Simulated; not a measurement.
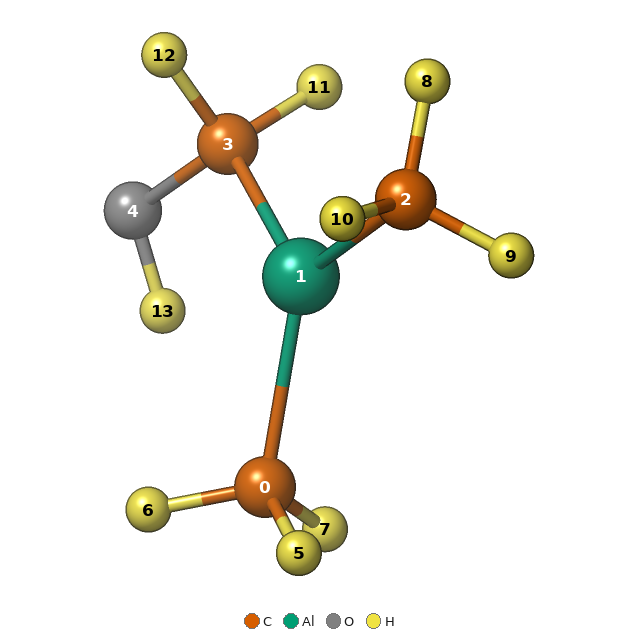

Starting geometry of the run. Atoms are numbered from 0, in the order of the input.

Input file:

```yaml
crystal:
  periodic: [false, false, false]
  atoms:
    - {symbol: C, position_ang: [-1.584980, 0.934130, 0.457641]}
    - {symbol: Al, position_ang: [0.116373, -0.011948, 0.233789]}
    - {symbol: C, position_ang: [1.302244, -0.402979, 1.737569]}
    - {symbol: C, position_ang: [0.570427, -0.582002, -1.605803]}
    - {symbol: O, position_ang: [-0.263988, -0.052328, -2.641092]}
    - {symbol: H, position_ang: [-1.733421, 1.302286, 1.475955]}
    - {symbol: H, position_ang: [-1.658801, 1.792652, -0.218863]}
    - {symbol: H, position_ang: [-2.436368, 0.283050, 0.224790]}
    - {symbol: H, position_ang: [2.153353, -1.031567, 1.464281]}
    - {symbol: H, position_ang: [0.762096, -0.903020, 2.548521]}
    - {symbol: H, position_ang: [1.702350, 0.524300, 2.163428]}
    - {symbol: H, position_ang: [0.616739, -1.682039, -1.680648]}
    - {symbol: H, position_ang: [1.593356, -0.254214, -1.834233]}
    - {symbol: H, position_ang: [-1.152181, 0.054480, -2.296535]}
basis:
  gaussian: {orbitals: "6-31G*"}
hamiltonian: {xc: {name: r2SCAN}, dispersion: d3bjatm}
md: {timestep: 0.5 fs, n_steps: 30, ensemble: nvt_langevin, temperature: 1500, initial_velocities: maxwell_boltzmann, friction: 0.01, seed: 131}
```

Command:

```sh
dft run in.yaml --threads 4 --pin off --events-out ev --progress --plain --max-ram 10444MiB
```

Output (its end):

```
mean field -11895.51530620 eV, -437.1521244331 hartree, gradient 2.7e-5 eV, S^2 0.000000; 1 other end points of the search recorded, 0 dependent functions left out
the calculation of the forces begins
reference -11895.51531762 eV, -437.1521248528 hartree; 24, 24 occupied and 73, 73 virtual orbitals, 1244 factors
md step    30: t =    15.00 fs  T =   723.6 K  F+E_penalty+E_count = -11895.58772845 eV  E_kin = 1.309396 eV  (29 SCF iters)
Total energy: -11895.58773987 eV, -437.1547863214 hartree
Atom 0 at    -1.583521     0.862436     0.595421 Å, force    -2.211285    -0.447972     0.035107 eV/Å
Atom 1 at     0.076733    -0.087594     0.245357 Å, force    -0.283357     0.621970     2.168316 eV/Å
Atom 2 at     1.316614    -0.190137     1.842455 Å, force     0.958059     1.360763     0.435275 eV/Å
Atom 3 at     0.446748    -0.534738    -1.542579 Å, force     1.039554     1.705027    -2.605506 eV/Å
Atom 4 at    -0.147582    -0.012467    -2.794655 Å, force    -2.829151    -0.291075     1.245759 eV/Å
Atom 5 at    -1.797513     1.174908     1.666200 Å, force     0.059756    -0.650186    -1.047372 eV/Å
Atom 6 at    -1.336037     1.840202     0.107740 Å, force    -0.720929    -0.398755    -0.228024 eV/Å
Atom 7 at    -2.598723     0.325887     0.107800 Å, force     2.613551     1.791535     1.169674 eV/Å
Atom 8 at     2.439641    -0.358910     1.836928 Å, force    -1.158268     0.213300    -0.429461 eV/Å
Atom 9 at     0.937001    -1.001210     2.432310 Å, force    -0.419696    -1.062303     0.494925 eV/Å
Atom 10 at     1.154653     0.679135     2.586885 Å, force     0.117046    -0.811947    -1.341539 eV/Å
Atom 11 at     0.657418    -1.554123    -1.800289 Å, force     1.227743    -0.798667     0.226614 eV/Å
Atom 12 at     1.289731     0.207550    -1.662062 Å, force     0.907957    -1.544860     0.824316 eV/Å
Atom 13 at    -1.111445    -0.121571    -2.580652 Å, force     0.699020     0.313170    -0.948085 eV/Å
Dipole moment:    -0.104068    -0.167326     0.326302 e Å
```

Self-consistency was reached.

The calculation behind this (14 atoms in its input) took 60 s on 4 threads of Intel Xeon Platinum 8259CL. The host was shared, and the program was a development build.
